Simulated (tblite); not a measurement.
# Geometry relaxation, with input and output: CH2F2Si (charge +1) (part 1 of 2)

The run: geometry relaxation of CH2F2Si, charge +1, multiplicity 2, SMILES [CH2+][Si](F)F. Method and program: GFN2-xTB geometry optimisation, gas phase (tblite 0.8.0).

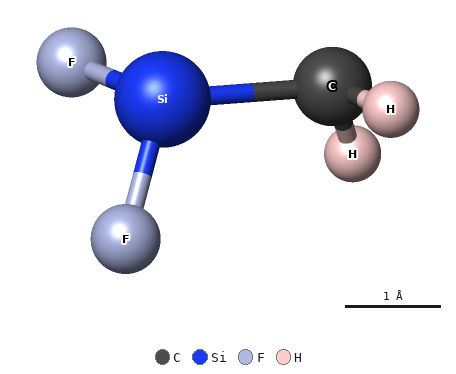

Figure 1. The starting structure (ball-and-stick view, seen at a tilt).

**Input file**
```
{"job": {"kind": "relax", "xc": "GFN2-xTB", "basis": "xTB"}, "charge": 1, "multiplicity": 2}
C      1.011900    -0.061800    -0.072600
Si    -0.839700     0.060900     0.022100
F     -1.346400     1.532900    -0.221600
F     -1.367700    -0.361800     1.474300
H      1.464700     0.633600     0.655800
H      1.323800     0.201800    -1.089900
```

The first line tells a small driver script what to run in tblite; the rest is the geometry in Å.

Hardware: 1 CPU thread, shared host.

Command:
```bash
OMP_NUM_THREADS=1 python <driver script> task.json out
```

**Output**
```
step      E/eV     max force
  0    -376.72240    3.364
  1    -376.95953    2.096
  2    -377.23360    2.238
  3    -377.45690    1.559
  4    -377.71137    1.609
  5    -377.76272    1.180
  6    -377.81772    0.923
  7    -377.92281    0.992
  8    -377.95486    0.874
  9    -378.01247    0.688
 10    -378.03413    0.603
 11    -378.05237    0.302
 12    -378.05878    0.244
 13    -378.06298    0.238
 14    -378.06797    0.273
 15    -378.07107    0.179
 16    -378.07254    0.113
 17    -378.07348    0.118
 18    -378.07491    0.142
 19    -378.07827    0.253
 20    -378.08316    0.328
 21    -378.08865    0.311
 22    -378.09319    0.204
 23    -378.09668    0.244
 24    -378.10203    0.353
 25    -378.11162    0.466
 26    -378.12421    0.609
 27    -378.13151    0.626
 28    -378.13349    0.606
 29    -378.14733    0.312
 30    -378.15090    0.266
 31    -378.15791    0.279
 32    -378.16526    0.317
 33    -378.16904    0.221
 34    -378.17123    0.108
 35    -378.17198    0.076
 36    -378.17264    0.083
 37    -378.17321    0.115
 38    -378.17361    0.088
 39    -378.17384    0.046
 40    -378.17401    0.037
 41    -378.17419    0.062
 42    -378.17460    0.101
 43    -378.17511    0.113
 44    -378.17564    0.092
 45    -378.17607    0.066
 46    -378.17637    0.053
 47    -378.17650    0.026
 48    -378.17654    0.012
 49    -378.17654    0.002
```

**Trajectory as extended XYZ (Å, eV, eV/Å), 50 frames, from step=0 to step=49**
```
6
Properties=species:S:1:pos:R:3:forces:R:3 step=0 energy=-376.72240
C     1.0119   -0.0618   -0.0726   -1.0970   1.3170  -1.1720
Si   -0.8397    0.0609    0.0221    1.0530   0.7510   3.1050
F    -1.3464    1.5329   -0.2216   -0.5450  -0.7410  -0.3260
F    -1.3677   -0.3618    1.4743   -0.2040   0.0990  -1.7420
H     1.4647    0.6336    0.6558    0.0910  -0.7600   0.0890
H     1.3238    0.2018   -1.0899    0.7020  -0.6660   0.0460
6
Properties=species:S:1:pos:R:3:forces:R:3 step=1 energy=-376.95953
C     0.9962   -0.0430   -0.0893   -0.6220   1.1210  -0.6060
Si   -0.8246    0.0716    0.0664    1.1780   1.1400   1.3060
F    -1.3542    1.5223   -0.2263   -0.5980  -0.5800  -0.3100
F    -1.3706   -0.3604    1.4494   -0.8120  -0.4070  -0.0730
H     1.4660    0.6228    0.6571    0.1460  -0.7390   0.0050
H     1.3338    0.1923   -1.0892    0.7080  -0.5360  -0.3220
6
Properties=species:S:1:pos:R:3:forces:R:3 step=2 energy=-377.23360
C     0.9653    0.0058   -0.1205    1.1830   0.6770  -0.2130
Si   -0.7767    0.1152    0.1397    0.0230   1.1250  -0.2340
F    -1.3786    1.4964   -0.2394   -0.8300   0.0870  -0.3750
F    -1.3982   -0.3721    1.4290   -1.4170  -0.9480   1.4500
H     1.4716    0.5917    0.6582    0.4090  -0.5520  -0.0010
H     1.3633    0.1685   -1.0989    0.6320  -0.3890  -0.6270
6
Properties=species:S:1:pos:R:3:forces:R:3 step=3 energy=-377.45690
C     0.9645    0.0562   -0.1516    1.5230   0.3330   0.0400
Si   -0.7433    0.1666    0.2009   -0.9110   0.4560   0.1950
F    -1.4129    1.4786   -0.2567   -0.9720   0.4750  -0.3840
F    -1.4426   -0.3963    1.4317   -1.0010  -0.6660   0.8400
H     1.4836    0.5579    0.6596    0.7790  -0.3100   0.1090
H     1.3974    0.1426   -1.1159    0.5820  -0.2870  -0.8010
6
Properties=species:S:1:pos:R:3:forces:R:3 step=4 energy=-377.71137
C     0.9887    0.1728   -0.2185    0.2630   0.1720   0.6850
Si   -0.6958    0.2800    0.3587   -1.4860   0.1710  -0.5930
F    -1.5106    1.4509   -0.3030   -0.1610  -0.4610   0.4290
F    -1.5521   -0.4561    1.4356    0.1970   0.3360  -0.3170
H     1.5312    0.4788    0.6669    1.2400  -0.1240  -0.0730
H     1.4854    0.0792   -1.1716   -0.0530  -0.0950  -0.1310
6
Properties=species:S:1:pos:R:3:forces:R:3 step=5 energy=-377.76272
C     0.9917    0.1582   -0.2005   -0.1380   0.1670   0.3910
Si   -0.7216    0.2667    0.3273   -0.0930  -0.2670  -0.3440
F    -1.4998    1.4505   -0.2919   -0.7430   0.2910  -0.0720
F    -1.5363   -0.4453    1.4345   -0.1540   0.0400  -0.0120
H     1.5398    0.4884    0.6651    1.1710  -0.1140   0.0920
H     1.4728    0.0870   -1.1664   -0.0420  -0.1170  -0.0560
6
Properties=species:S:1:pos:R:3:forces:R:3 step=6 energy=-377.81772
C     0.9926    0.1667   -0.1891   -0.0240   0.1640   0.1220
Si   -0.7352    0.2679    0.3186    0.3380  -0.3080  -0.2300
F    -1.5174    1.4501   -0.2903   -0.8030   0.3710  -0.1540
F    -1.5411   -0.4436    1.4327   -0.1720   0.0200  -0.0280
H     1.5739    0.4825    0.6660    0.9060  -0.1730  -0.0210
H     1.4740    0.0820   -1.1699   -0.2460  -0.0740   0.3110
6
Properties=species:S:1:pos:R:3:forces:R:3 step=7 energy=-377.92281
C     1.0011    0.2043   -0.1625    0.2650   0.0910   0.0040
Si   -0.7635    0.2757    0.3006    0.8250   0.1330  -0.0880
F    -1.5907    1.4501   -0.2904   -0.4490  -0.0920  -0.0230
F    -1.5648   -0.4405    1.4239   -0.0530   0.0890  -0.2400
H     1.6913    0.4538    0.6647   -0.0290  -0.3000  -0.4670
H     1.4732    0.0622   -1.1682   -0.5600   0.0790   0.8150
6
Properties=species:S:1:pos:R:3:forces:R:3 step=8 energy=-377.95486
C     1.0083    0.2187   -0.1535    0.2070   0.0120   0.0160
Si   -0.7628    0.2830    0.2965    0.6500   0.2820   0.0130
F    -1.6197    1.4465   -0.2904   -0.2430  -0.3050   0.0570
F    -1.5735   -0.4385    1.4165    0.0650   0.1620  -0.3720
H     1.7274    0.4396    0.6573   -0.1640  -0.2560  -0.4130
H     1.4670    0.0564   -1.1583   -0.5150   0.1040   0.6990
6
Properties=species:S:1:pos:R:3:forces:R:3 step=9 energy=-378.01247
C     1.0265    0.2476   -0.1359   -0.0530  -0.1040   0.2020
Si   -0.7471    0.3087    0.2942    0.0300   0.4490   0.1910
F    -1.6811    1.4286   -0.2890    0.1670  -0.5910   0.1770
F    -1.5898   -0.4312    1.3913    0.3070   0.2830  -0.5470
H     1.7924    0.4052    0.6344   -0.1930  -0.1110  -0.1110
H     1.4458    0.0467   -1.1269   -0.2580   0.0750   0.0870
6
Properties=species:S:1:pos:R:3:forces:R:3 step=10 energy=-378.03413
C     1.0327    0.2572   -0.1273   -0.1410  -0.1260   0.2090
Si   -0.7349    0.3266    0.2984   -0.1780   0.3730   0.2040
F    -1.7029    1.4132   -0.2873    0.1970  -0.4880   0.1300
F    -1.5927   -0.4253    1.3741    0.3190   0.2430  -0.4510
H     1.8109    0.3896    0.6234   -0.0560  -0.0430   0.1060
H     1.4336    0.0442   -1.1132   -0.1410   0.0410  -0.1990
6
Properties=species:S:1:pos:R:3:forces:R:3 step=11 energy=-378.05237
C     1.0361    0.2659   -0.1172   -0.0300  -0.1490   0.1020
Si   -0.7224    0.3517    0.3081   -0.1670   0.1860   0.1350
F    -1.7229    1.3914   -0.2856    0.0570  -0.1810  -0.0150
F    -1.5925   -0.4176    1.3520    0.2170   0.0980  -0.1840
H     1.8281    0.3726    0.6161    0.0340  -0.0010   0.2390
H     1.4205    0.0416   -1.1053   -0.1110   0.0460  -0.2770
6
Properties=species:S:1:pos:R:3:forces:R:3 step=12 energy=-378.05878
C     1.0370    0.2657   -0.1123    0.0550  -0.1440   0.0240
Si   -0.7178    0.3644    0.3136    0.0170   0.0850   0.0440
F    -1.7292    1.3806   -0.2858   -0.0890   0.0330  -0.1250
F    -1.5886   -0.4133    1.3415    0.0890  -0.0350   0.0300
H     1.8329    0.3663    0.6175    0.0440  -0.0040   0.2330
H     1.4125    0.0420   -1.1064   -0.1150   0.0640  -0.2050
6
Properties=species:S:1:pos:R:3:forces:R:3 step=13 energy=-378.06298
C     1.0388    0.2631   -0.1092    0.1270  -0.1230  -0.0070
Si   -0.7140    0.3748    0.3184    0.0880   0.0360  -0.0370
F    -1.7347    1.3739   -0.2884   -0.1340   0.1160  -0.1590
F    -1.5848   -0.4116    1.3355    0.0260  -0.0930   0.1410
H     1.8360    0.3620    0.6226    0.0110  -0.0210   0.1600
H     1.4055    0.0434   -1.1108   -0.1180   0.0840  -0.0990
6
Properties=species:S:1:pos:R:3:forces:R:3 step=14 energy=-378.06797
C     1.0428    0.2530   -0.1046    0.0940  -0.0540  -0.0390
Si   -0.7098    0.3848    0.3203    0.1480   0.0030  -0.1050
F    -1.7391    1.3692   -0.2939   -0.1490   0.1550  -0.1690
F    -1.5756   -0.4101    1.3315   -0.0360  -0.1330   0.2280
H     1.8356    0.3594    0.6328    0.0130  -0.0580   0.0740
H     1.3928    0.0491   -1.1181   -0.0710   0.0860   0.0120
6
Properties=species:S:1:pos:R:3:forces:R:3 step=15 energy=-378.07107
C     1.0470    0.2454   -0.1012    0.0650   0.0090  -0.0150
Si   -0.7071    0.3919    0.3197    0.0450  -0.0110  -0.0950
F    -1.7452    1.3680   -0.3003   -0.0580   0.0760  -0.1100
F    -1.5691   -0.4106    1.3316    0.0100  -0.0650   0.1660
H     1.8384    0.3564    0.6418   -0.0380  -0.0910  -0.0320
H     1.3828    0.0545   -1.1235   -0.0240   0.0830   0.0860
6
Properties=species:S:1:pos:R:3:forces:R:3 step=16 energy=-378.07254
C     1.0488    0.2387   -0.0994   -0.0420   0.0510  -0.0080
Si   -0.7080    0.3900    0.3144    0.0150  -0.0040  -0.0380
F    -1.7443    1.3711   -0.3040   -0.0230   0.0170  -0.0810
F    -1.5632   -0.4110    1.3356    0.0330  -0.0200   0.1020
H     1.8358    0.3569    0.6460   -0.0130  -0.1070  -0.0350
H     1.3776    0.0599   -1.1245    0.0290   0.0630   0.0600
6
Properties=species:S:1:pos:R:3:forces:R:3 step=17 energy=-378.07348
C     1.0491    0.2384   -0.0988   -0.0640   0.0580   0.0180
Si   -0.7090    0.3896    0.3122   -0.0720   0.0120   0.0030
F    -1.7460    1.3727   -0.3074    0.0400  -0.0580  -0.0360
F    -1.5610   -0.4118    1.3392    0.0790   0.0390   0.0250
H     1.8368    0.3541    0.6467   -0.0270  -0.1080  -0.0400
H     1.3768    0.0627   -1.1238    0.0440   0.0570   0.0300
6
Properties=species:S:1:pos:R:3:forces:R:3 step=18 energy=-378.07491
C     1.0483    0.2385   -0.0979   -0.1020   0.0580   0.0260
Si   -0.7110    0.3890    0.3093   -0.1200   0.0270   0.0430
F    -1.7470    1.3739   -0.3129    0.0790  -0.1180   0.0000
F    -1.5561   -0.4122    1.3447    0.1040   0.0870  -0.0390
H     1.8362    0.3483    0.6471   -0.0200  -0.1040  -0.0150
H     1.3763    0.0681   -1.1221    0.0580   0.0500  -0.0140
6
Properties=species:S:1:pos:R:3:forces:R:3 step=19 energy=-378.07827
C     1.0454    0.2409   -0.0955   -0.1230   0.0510   0.0330
Si   -0.7153    0.3926    0.3059   -0.1860   0.0320   0.0910
F    -1.7513    1.3726   -0.3287    0.1320  -0.2060   0.0650
F    -1.5423   -0.4119    1.3566    0.1280   0.1690  -0.1320
H     1.8354    0.3288    0.6489   -0.0220  -0.0940   0.0220
H     1.3748    0.0828   -1.1191    0.0710   0.0470  -0.0790
6
Properties=species:S:1:pos:R:3:forces:R:3 step=20 energy=-378.08316
C     1.0395    0.2451   -0.0916   -0.0880   0.0370   0.0250
Si   -0.7210    0.4019    0.3037   -0.2060   0.0100   0.1080
F    -1.7580    1.3659   -0.3549    0.1510  -0.2610   0.1290
F    -1.5178   -0.4092    1.3739    0.1070   0.2390  -0.1890
H     1.8321    0.2936    0.6529   -0.0380  -0.0820   0.0530
H     1.3719    0.1082   -1.1159    0.0740   0.0560  -0.1270
6
Properties=species:S:1:pos:R:3:forces:R:3 step=21 energy=-378.08865
C     1.0315    0.2506   -0.0879    0.0130   0.0140   0.0010
Si   -0.7267    0.4150    0.3043   -0.1440  -0.0260   0.0590
F    -1.7641    1.3534   -0.3856    0.1080  -0.2440   0.1600
F    -1.4875   -0.4029    1.3924    0.0210   0.2480  -0.1500
H     1.8244    0.2491    0.6588   -0.0620  -0.0690   0.0580
H     1.3691    0.1404   -1.1139    0.0630   0.0770  -0.1270
6
Properties=species:S:1:pos:R:3:forces:R:3 step=22 energy=-378.09319
C     1.0252    0.2553   -0.0864    0.0990  -0.0080  -0.0380
Si   -0.7299    0.4255    0.3069    0.0100  -0.0540  -0.0400
F    -1.7665    1.3389   -0.4081   -0.0020  -0.1510   0.1260
F    -1.4636   -0.3940    1.4057   -0.1020   0.1760  -0.0130
H     1.8131    0.2116    0.6640   -0.0520  -0.0610   0.0590
H     1.3683    0.1683   -1.1140    0.0480   0.0970  -0.0940
6
Properties=species:S:1:pos:R:3:forces:R:3 step=23 energy=-378.09668
C     1.0226    0.2596   -0.0863    0.1520  -0.0280  -0.0500
Si   -0.7304    0.4338    0.3096    0.1410  -0.0770  -0.1260
F    -1.7698    1.3242   -0.4228   -0.0940  -0.0610   0.0810
F    -1.4485   -0.3839    1.4145   -0.1890   0.1040   0.1130
H     1.8043    0.1811    0.6686   -0.0500  -0.0510   0.0340
H     1.3686    0.1907   -1.1155    0.0400   0.1130  -0.0520
6
Properties=species:S:1:pos:R:3:forces:R:3 step=24 energy=-378.10203
C     1.0214    0.2658   -0.0871    0.2070  -0.0610  -0.0600
Si   -0.7295    0.4431    0.3111    0.2660  -0.1140  -0.1900
F    -1.7760    1.3012   -0.4413   -0.1990   0.0430   0.0170
F    -1.4305   -0.3659    1.4287   -0.2620   0.0360   0.2340
H     1.7907    0.1360    0.6754   -0.0500  -0.0310  -0.0220
H     1.3707    0.2254   -1.1186    0.0390   0.1280   0.0200
6
Properties=species:S:1:pos:R:3:forces:R:3 step=25 energy=-378.11162
C     1.0231    0.2765   -0.0901    0.2920  -0.1420  -0.0310
Si   -0.7262    0.4522    0.3097    0.3590  -0.1470  -0.2230
F    -1.7885    1.2599   -0.4678   -0.3100   0.1520  -0.0670
F    -1.4069   -0.3294    1.4549   -0.3120  -0.0280   0.3450
H     1.7664    0.0588    0.6847   -0.0780   0.0290  -0.1690
H     1.3787    0.2876   -1.1233    0.0500   0.1350   0.1440
6
Properties=species:S:1:pos:R:3:forces:R:3 step=26 energy=-378.12421
C     1.0326    0.2849   -0.0966    0.1650  -0.1930  -0.0740
Si   -0.7180    0.4455    0.3020    0.4500  -0.1810  -0.1140
F    -1.7993    1.2165   -0.4760   -0.4740   0.2940  -0.2450
F    -1.4021   -0.2822    1.4788   -0.2870  -0.0890   0.3980
H     1.7377   -0.0064    0.6866    0.0660   0.0510  -0.1800
H     1.3958    0.3474   -1.1267    0.0790   0.1180   0.2160
6
Properties=species:S:1:pos:R:3:forces:R:3 step=27 energy=-378.13151
C     1.0459    0.3001   -0.0978    0.3010  -0.4340   0.1770
Si   -0.7093    0.4451    0.2915   -0.0700  -0.0230  -0.0810
F    -1.8340    1.1633   -0.4977   -0.0790   0.0570  -0.0290
F    -1.3934   -0.2259    1.5105   -0.1090   0.0190   0.1620
H     1.7250   -0.0999    0.6847   -0.1620   0.2870  -0.5320
H     1.4125    0.4229   -1.1230    0.1200   0.0940   0.3020
```

Run time: the GFN2-xTB geometry optimisation behind this (6 atoms in its input) took 0.22 s of wall time on one thread of Arm Neoverse N1. The machine was shared, so the time is rough.
